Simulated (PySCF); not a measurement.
```xyz
17
charge 0, multiplicity 1
C    -2.2262    0.8340    0.3707
C    -1.4702   -0.1685   -0.5002
C    -0.0301   -0.3076   -0.0955
C     0.7673    0.8018    0.1643
C     2.0764    0.6229    0.5750
C     2.5561   -0.6724    0.6936
N     1.8231   -1.7375    0.4208
C     0.5706   -1.5557    0.0433
H    -3.2739    0.8715    0.0819
H    -2.1653    0.5451    1.4180
H    -1.8143    1.8347    0.2673
H    -1.5189    0.1524   -1.5453
H    -1.9549   -1.1445   -0.4329
H     0.3682    1.7991    0.0528
H     2.7043    1.4707    0.8036
H     3.5675   -0.8703    1.0231
H     0.0135   -2.4636   -0.1572
```

Geometry: an image of a reaction path computed with GFN2-xTB, not a minimum.

Work out the structure from the coordinates.

The molecule is C7H9N. Its SMILES string is `CCc1cccnc1`. Independent rings (smallest set): 1 of 6 members, 1 of them aromatic. Coordination: 2 C tetrahedral; 5 C trigonal planar; 1 N bent.

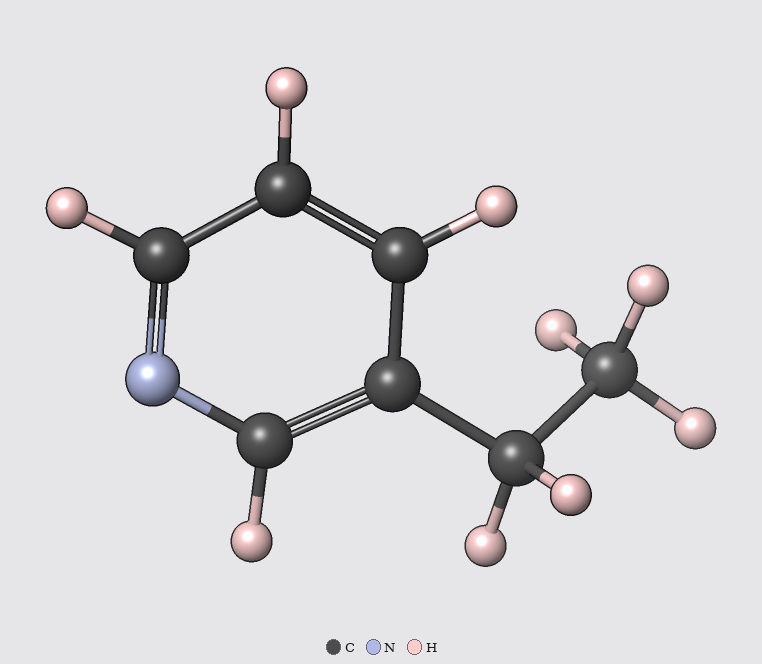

The PBE0/pcSseg-1 NMR shielding run behind this (17 atoms in its input) took 18 s of wall time on one thread of Arm Neoverse V2, with a peak memory of 0.83 GiB. The host was shared with other jobs, which can slow a run.
